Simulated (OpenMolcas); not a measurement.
# SiH (SMILES [SiH]): a chain of runs

Aim: a series of 9 runs (ROHF/6-311G, CASSCF(5,5)/6-311G, CASPT2(5,5)/6-311G, CASPT2[IPEA 0](5,5)/6-311G, SC-NEVPT2(5,5)/6-311G, PC-NEVPT2(5,5)/6-311G, MC-PDFT[tPBE](5,5)/6-311G, MRCI(5,5)/6-311G, and more) of SiH. 

The results are computed with OpenMolcas 26.06.

1 further run of the same task is left out (set aside as unsound or not needed).

### 1 The structure to begin with

The species is SiH (2 atoms), meant as a doublet with charge 0. As SMILES, `[SiH]`. The Si1–H2 distance was set to 3.033 Å, away from the relaxed value.

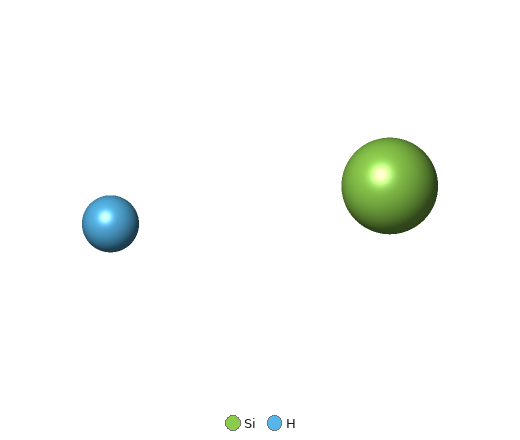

Viewed from a chosen angle; silicon green, hydrogen blue.

### 2 A single-point energy at ROHF/6-311G (run 1)

step1.input reads:

```
* HSi Hartree-Fock
&gateway
baslib
$CurrDir
coord
2
angstrom
Si       0.000000       0.000000      -1.516540
H        0.000000       0.000000       1.516560
basis
6-311G
group
NoSym
&seward
&scf
uhf
spin
2
prorbitals
1 1
&rasscf
fileorb
$Project.UnaOrb
spin
2
nactel
1 0 0
inactive
7
ras2
1
outorbitals
Canonical
orblisting
Nothing
```

The basis set 6-311G is read from a file made from the Basis Set Exchange's data (not shown).

Started as:

```
$ export MOLCAS_MEM=1860
$ pymolcas step1.input > step1.log
```

The log of the run (excerpt; [...] marks lines left out):

```text
--- Start Module: gateway ---
[...]
--- Stop Module: gateway /rc=_RC_ALL_IS_WELL_ ---
[...]
      Basis functions           24
[...]
--- Start Module: scf ---
[...]
       Convergence after  17 Iterations
[...]
::    Total SCF energy                               -289.3500394170
[...]
      Total spin, S                                     0.8835335555
[...]
--- Stop Module: scf /rc=_RC_ALL_IS_WELL_ ---
--- Start Module: rasscf ---
[...]
      Number of active orbitals                  1
[...]
      Spin quantum number                      0.5
[...]
      Active orbitals                            1
[...]
      Number of CSFs                             1
[...]
      Number of root(s) required                 1
[...]
      Convergence after 12 iterations
[...]
      printout of CI-coefficients larger than  0.05 for root  1
      energy=    -289.285911
      conf/sym  1     Coeff  Weight
             1  u   1.00000 1.00000
      Natural orbitals and occupation numbers for root  1
      sym 1:   1.000000
      ************************************************************************************************************************
      *                                                    Final results                                                     *
[...]
::    RASSCF root number  1 Total energy:   -289.28591123
[...]
      Total electronic charge=   15.000000
      Total            charge=   -0.000000
[...]
      Dipole Moment (debye):
      Origin of the operator (angstrom)=    0.0000    0.0000   -1.4111
                   X= -7.3980E-08               Y=  7.9770E-08               Z= -4.9254E+00           Total=  4.9254E+00
      Quadrupole Moment (debye*angstrom):
[...]
--- Stop Module: rasscf /rc=_RC_ALL_IS_WELL_ ---
[...]
```

It took 2.8 s on 1 thread of Intel Xeon Platinum 8375C at 2.90GHz (Ice Lake), shared host; peak memory 0.37 GiB.

### 3 The energy at CASSCF(5,5)/6-311G (run 2)

step2.inp reads:

```
&GATEWAY
 BASLIB=$CurrDir
 COORD
 2
 angstrom
 Si       0.000000       0.000000      -1.516540
 H        0.000000       0.000000       1.516560
 BASIS=6-311G
 GROUP=NoSym

&SEWARD

&RASSCF
 FILEORB=$CurrDir/step1.RasOrb
 SPIN=2
 NACTEL=5 0 0
 INACTIVE=5
 RAS2=5
 ORBLISTING=Nothing
 ORBAPPEAR=Compact
```

The basis set 6-311G is read from a file made from the Basis Set Exchange's data (not shown).

Started as:

```
$ export MOLCAS_MEM=1860
$ pymolcas step2.inp > step2.log
```

The log of the run (excerpt; [...] marks lines left out):

```text
--- Start Module: gateway ---
[...]
--- Stop Module: gateway /rc=_RC_ALL_IS_WELL_ ---
--- Start Module: seward ---
[...]
      Basis functions           24
--- Stop Module: seward /rc=_RC_ALL_IS_WELL_ ---
--- Start Module: rasscf ---
[...]
      Number of active orbitals                  5
[...]
      Spin quantum number                      0.5
[...]
      Active orbitals                            5
[...]
      Number of CSFs                            75
[...]
      Number of root(s) required                 1
[...]
      Convergence after 10 iterations
[...]
      printout of CI-coefficients larger than  0.05 for root  1
      energy=    -289.370436
      conf/sym  11111     Coeff  Weight
             1  22u00  -0.83352 0.69475
             7  2ud0u  -0.25560 0.06533
            17  2uu0d  -0.14740 0.02173
            33  20u02  -0.44511 0.19812
            38  02u20  -0.11675 0.01363
            75  00u22  -0.06230 0.00388
      Natural orbitals and occupation numbers for root  1
      sym 1:   1.960271   1.506905   1.000000   0.038873   0.493951
      ************************************************************************************************************************
      *                                                    Final results                                                     *
[...]
::    RASSCF root number  1 Total energy:   -289.37043563
[...]
      Total electronic charge=   15.000000
      Total            charge=   -0.000000
[...]
      Dipole Moment (debye):
      Origin of the operator (angstrom)=    0.0000    0.0000   -1.4111
                   X= -7.2924E-10               Y=  8.7819E-10               Z= -8.6354E-01           Total=  8.6354E-01
      Quadrupole Moment (debye*angstrom):
[...]
--- Stop Module: rasscf /rc=_RC_ALL_IS_WELL_ ---
[...]
```

Wall time 2 s (1 thread of Intel Xeon Platinum 8375C at 2.90GHz (Ice Lake), shared host); peak memory 0.37 GiB.

Run 3 isn't shown in full; the table further down has it.

### 4 The energy at CASPT2[IPEA 0](5,5)/6-311G (run 4)

step4.input reads:

```
&gateway
  baslib=$CurrDir
  coord
  2
  angstrom
  Si       0.000000       0.000000      -1.516540
  H        0.000000       0.000000       1.516560
  basis=6-311G
  group=NoSym

&seward

&rasscf
  fileorb=$CurrDir/step2.RasOrb
  spin=2
  nactel=5 0 0
  inactive=5
  ras2=5
  orblisting=Nothing
  orbappear=Compact

&caspt2
  ipea=0
  imaginary=0.1
  frozen=5
```

The basis set 6-311G is read from a file made from the Basis Set Exchange's data (not shown).

Started as:

```
$ export MOLCAS_MEM=1860
$ pymolcas step4.input > step4.log
```

The log of the run (excerpt; [...] marks lines left out):

```text
--- Start Module: gateway ---
[...]
--- Stop Module: gateway /rc=_RC_ALL_IS_WELL_ ---
[...]
      Basis functions           24
[...]
--- Start Module: rasscf ---
[...]
      Number of active orbitals                  5
[...]
      Spin quantum number                      0.5
[...]
      Active orbitals                            5
[...]
      Number of CSFs                            75
[...]
      Number of root(s) required                 1
[...]
      Convergence after  4 iterations
[...]
      printout of CI-coefficients larger than  0.05 for root  1
      energy=    -289.370436
      conf/sym  11111     Coeff  Weight
             1  22u00  -0.83351 0.69475
             7  2ud0u  -0.25560 0.06533
            17  2uu0d  -0.14740 0.02173
            33  20u02  -0.44511 0.19812
            38  02u20  -0.11675 0.01363
            75  00u22  -0.06230 0.00388
      Natural orbitals and occupation numbers for root  1
      sym 1:   1.960271   1.506903   1.000000   0.038873   0.493953
      ************************************************************************************************************************
      *                                                    Final results                                                     *
[...]
::    RASSCF root number  1 Total energy:   -289.37043563
[...]
      Total electronic charge=   15.000000
      Total            charge=   -0.000000
[...]
      Dipole Moment (debye):
      Origin of the operator (angstrom)=    0.0000    0.0000   -1.4111
                   X= -4.0066E-10               Y=  4.8289E-10               Z= -8.6351E-01           Total=  8.6351E-01
      Quadrupole Moment (debye*angstrom):
[...]
--- Stop Module: rasscf /rc=_RC_ALL_IS_WELL_ ---
--- Start Module: caspt2 ---
[...]
 ###    WARNING: User changed nr of frozen orbitals.                         ###
 ###############################################################################
[...]
      E2 (Variational):          -0.0116764750
      Total energy:            -289.3821121019
[...]
      Reference weight:           0.99139
[...]
::    CASPT2 Root  1     Total energy:   -289.38211210
[...]
--- Stop Module: caspt2 /rc=_RC_ALL_IS_WELL_ ---
[...]
```

It took 1.9 s on 1 thread of Intel Xeon Platinum 8375C at 2.90GHz (Ice Lake), shared host; peak memory 0.37 GiB.

Runs 5 to 8 aren't shown in full; the table further down has their settings and results.

### 5 A single-point energy at MRACPF(5,5)/6-311G (run 9)

step9.input reads:

```
>>> EXPORT MOLCAS_PRINT=2

&GATEWAY
  BASLIB=$CurrDir
  COORD
  2
  angstrom
  Si       0.000000       0.000000      -1.516540
  H        0.000000       0.000000       1.516560
  BASIS=6-311G
  GROUP=NoSym

&SEWARD

&RASSCF
  FILEORB=$CurrDir/step2.RasOrb
  SPIN=2
  NACTEL=5 0 0
  INACTIVE=5
  RAS2=5
  ORBLISTING=Nothing
  ORBAPPEAR=Compact

&MOTRA
  LUMORB
  FROZEN=5

&GUGA
  ELECTRONS=5
  SPIN=2
  INACTIVE=0
  ACTIVE=5
  CIALL=1

&MRCI
  ACPF
```

The basis set 6-311G is read from a file made from the Basis Set Exchange's data (not shown).

Started as:

```
$ export MOLCAS_MEM=1860
$ pymolcas step9.input > step9.log
```

The log of the run (excerpt; [...] marks lines left out):

```text
--- Start Module: gateway ---
[...]
--- Stop Module: gateway /rc=_RC_ALL_IS_WELL_ ---
[...]
      Basis functions           24
[...]
      Number of active orbitals                  5
[...]
      Spin quantum number                      0.5
[...]
      Active orbitals                            5
[...]
      Number of CSFs                            75
[...]
      Number of root(s) required                 1
[...]
      Convergence after  4 iterations
[...]
      printout of CI-coefficients larger than  0.05 for root  1
      energy=    -289.370436
      conf/sym  11111     Coeff  Weight
             1  22u00  -0.83351 0.69475
             7  2ud0u  -0.25560 0.06533
            17  2uu0d  -0.14740 0.02173
            33  20u02  -0.44511 0.19812
            38  02u20  -0.11675 0.01363
            75  00u22  -0.06230 0.00388
      Natural orbitals and occupation numbers for root  1
      sym 1:   1.960271   1.506903   1.000000   0.038873   0.493953
      ************************************************************************************************************************
      *                                                    Final results                                                     *
[...]
::    RASSCF root number  1 Total energy:   -289.37043563
[...]
      Dipole Moment (debye):
      Origin of the operator (angstrom)=    0.0000    0.0000   -1.4111
                   X= -4.0066E-10               Y=  4.8289E-10               Z= -8.6351E-01           Total=  8.6351E-01
      Quadrupole Moment (debye*angstrom):
[...]
      *** WARNING: Default frozen orbitals is overwritten by user input.
      *** Default values:   2
[...]
--- Start Module: guga ---
[...]
--- Stop Module: guga /rc=_RC_ALL_IS_WELL_ ---
--- Start Module: mrci ---
[...]
       USE THE DEFAULT ACPF G-VALUE GFAC=  0.40000000000000002
[...]
    MR ACPF CALCULATION.
[...]
            REFERENCE CI ENERGY:  -289.37043563
[...]
        ACPF CORRELATION ENERGY:    -0.01435290
                    ACPF ENERGY:  -289.38478852
[...]
      Total electronic charge=   15.000000
      Total            charge=    0.000000
[...]
  ACPF State   1     Total energy:   -289.38478852
[...]
--- Stop Module: mrci /rc=_RC_ALL_IS_WELL_ ---
[...]
```

It took 2 s on 1 thread of Intel Xeon Platinum 8375C at 2.90GHz (Ice Lake), shared host; peak memory 0.37 GiB.

### 6 Overview of the runs

```
run                       level   active rule  inactive  energy (Eh)  dipole moment (D) of the reference  wall time
  1                 ROHF/6-311G             –         –  -289.285911                                4.93      2.8 s
  2          CASSCF(5,5)/6-311G  full valence         5  -289.370436                                0.86        2 s
  3          CASPT2(5,5)/6-311G  full valence         5  -289.381027                                0.86      1.9 s
  4  CASPT2[IPEA 0](5,5)/6-311G  full valence         5  -289.382112                                0.86      1.9 s
  5       SC-NEVPT2(5,5)/6-311G  full valence         5  -289.379738                                0.86        2 s
  6       PC-NEVPT2(5,5)/6-311G  full valence         5  -289.379858                                0.86      1.9 s
  7   MC-PDFT[tPBE](5,5)/6-311G  full valence         5  -289.726453                                0.86      2.1 s
  8            MRCI(5,5)/6-311G  full valence         5  -289.384679                                0.86        2 s
  9          MRACPF(5,5)/6-311G  full valence         5  -289.384789                                0.86        2 s
```

### 7 Outcome

| quantity | value |
| --- | --- |
| run 9, MRACPF(5,5)/6-311G: total energy | -289.38479 Eh |
| run 9, MRACPF(5,5)/6-311G: dipole moment (CASSCF density) | 0.86 D |

In words: Below the ROHF energy at the same shape and in the same basis (6-311G): CASSCF(5,5) -84.5 mEh; CASPT2(5,5) -95.1 mEh; CASPT2[IPEA 0](5,5) -96.2 mEh; SC-NEVPT2(5,5) -93.8 mEh; PC-NEVPT2(5,5) -93.9 mEh; MRCI(5,5) -98.8 mEh. Active-space methods hold only the correlation inside their space unless a perturbation or CI step follows. All runs together took 19 s, the longest 2.8 s.
